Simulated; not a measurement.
**CH$_{7}$Al$_{2}$ClO: density, localisation and related maps**

Input

```
crystal:
  periodic: [false, false, false]
  atoms:
    - { symbol: Al, position_ang: [-0.63732, -1.086979, 0.28662] }
    - { symbol: O, position_ang: [1.023251, -1.055712, 1.020455] }
    - { symbol: C, position_ang: [-0.780477, -0.933898, -1.643921] }
    - { symbol: Cl, position_ang: [-2.24755, -1.507082, 1.598043] }
    - { symbol: Al, position_ang: [1.010952, 2.083589, 0.722374] }
    - { symbol: H, position_ang: [-0.483406, 1.708625, 0.579977] }
    - { symbol: H, position_ang: [1.866969, 2.243021, -0.602301] }
    - { symbol: H, position_ang: [1.577383, 2.448628, 2.15679] }
    - { symbol: H, position_ang: [1.066654, -1.213553, 1.975404] }
    - { symbol: H, position_ang: [0.017017, -1.504535, -2.132883] }
    - { symbol: H, position_ang: [-1.745349, -1.294705, -2.012953] }
    - { symbol: H, position_ang: [-0.668225, 0.112801, -1.947605] }
basis:
  gaussian: { orbitals: "6-31G*" }
hamiltonian:
  xc: b3lyp
  dispersion: d4
relax:
  f_tol: 0.03
  max_steps: 50
output:
  orbitals: {}
```

Run with:

```sh
dft run input.yaml --threads 2 --pin off --max-ram 3072MiB --backend cpu --events-out ev --progress --plain --runs-dir out
```

The fields are those of the run's last geometry, not of the input's.

All numbers below come from RKS B3LYP-D4/6-31G*.

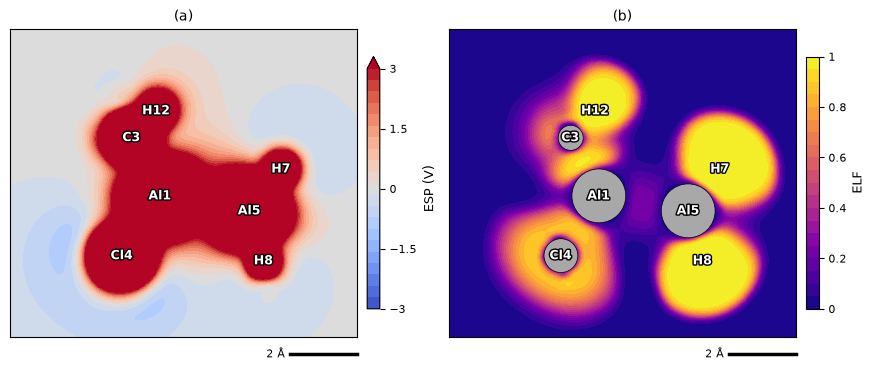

Figure 1. (a) molecular electrostatic potential; (b) electron localisation function on the plane of atoms Al1, C3 and H12. Grey discs cover the atomic cores in the ELF map.

Q: Describe what can be read from this map.

A: The plane passes through Al, C, Cl and H nuclei. C–Al (1.94 Å): the ELF peaks at about 0.95 between the atoms, as expected for a polar covalent bond. Al–Cl (2.13 Å): the ELF peaks at about 0.90 in the valence shell of Cl, 0.9 Å from its nucleus, and is about 0.80 at the midpoint. C–H (1.10 Å): the ELF climbs to about 1 towards the hydrogen, as it does in any bond to H: a covalent bond by its length. Al–H (1.58 Å): the ELF climbs to about 1 towards the hydrogen. The ELF also peaks beside Cl4, away from the bonds: lone-pair regions. In this plane, outside the dense part of the molecule, the potential is most negative (−0.8 V) near Cl4.

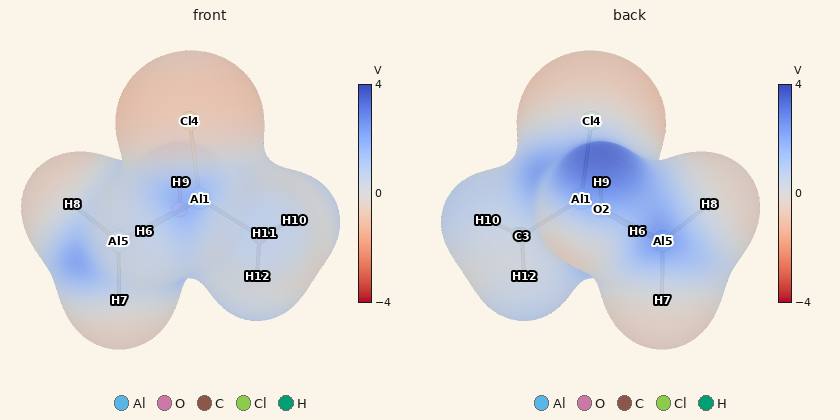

Figure 2. The molecular electrostatic potential painted on the density surface at 0.002 e/bohr³, seen from the front and from behind; the colour scale runs from red (negative) to blue (positive).

Q: Describe the electrostatic potential map.

A: The most negative region (about −0.8 V, or −18 kcal/mol for a unit charge) lies over Cl4, the most positive (about +3.3 V, or +76 kcal/mol for a unit charge) over H9.

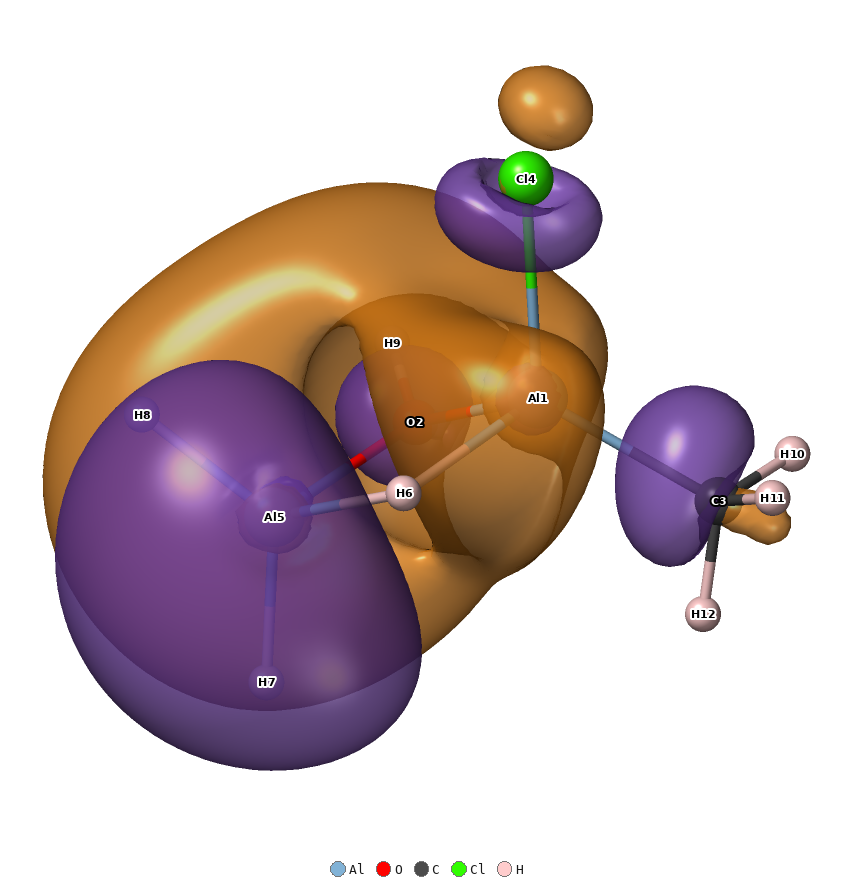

Figure 3. The LUMO at ±0.06 Å⁻³ᐟ² (orange and purple are the two phases), seen at a tilt.

Q: What is the character of this orbital?

A: By Hirshfeld shares it lies mainly on Al5 (about 50 %), Al1 (about 10 %), H9 (about 10 %) and O2 (about 5 %). Its energy is −0.88 eV.

Time and hardware: the B3LYP-D4/6-31G* relaxation behind this (12 atoms in its input) took 42 s of wall time on 2 threads of AMD EPYC 9R14 (Zen 4), with a peak memory of 0.25 GiB. The host was shared with other jobs. The program was a development build.
